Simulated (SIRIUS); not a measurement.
System: TiSn, space group Fm-3m (No. 225) (cell built by us, not taken from a database).

Structure:
```
CELL_PARAMETERS angstrom
0.00000 2.80055 2.80055
2.80055 0.00000 2.80055
2.80055 2.80055 0.00000
ATOMIC_POSITIONS crystal
Ti 0.00000 0.00000 0.00000
Sn 0.50000 0.50000 0.50000
```

Computed with SIRIUS 7.10.0: plane-wave DFT, no spin polarisation; energies at scaled volumes of the given cell, shape and fractions fixed, counted from the fit's minimum, third-order Birch-Murnaghan fit. Level: PBE.

- k mesh: 8×8×8
- occupations: Fermi–Dirac
- smearing width: 0.05 eV
- potentials: dojo sr pbe 0.4.1 standard
- wave cutoff: 1152 eV
- density cutoff: 4606 eV

Predict the energy against volume. The volume takes the values 20.65, 21.09, 21.53, 21.96, 22.40, 22.84, 23.28 Å³/atom.

A third-order Birch–Murnaghan fit gives V0 = 21.98 Å³/atom, B0 = 83.4 GPa and B′ = 4.3. The energy is 23.69 meV/atom at volume 20.65 Å³/atom and 18.02 meV/atom at 23.28 Å³/atom; the lowest computed point is at volume 21.96 Å³/atom (0.00 meV/atom), and no other minimum shows.

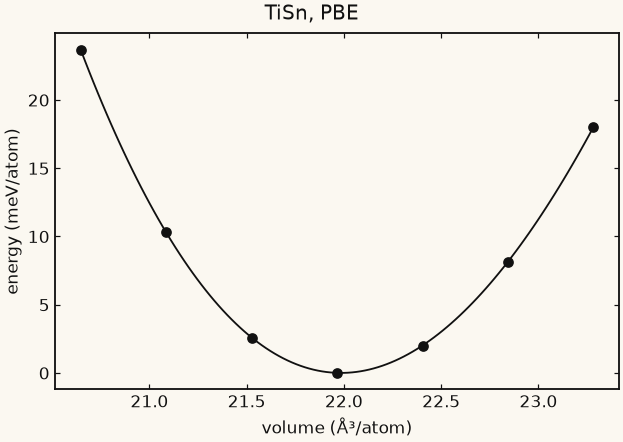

Time and hardware: a run of the PBE equation of state behind this (2 atoms in its input) took 6.5 min (wall time) on one thread of Arm Neoverse V1. The host was shared with other jobs, which can slow a run.
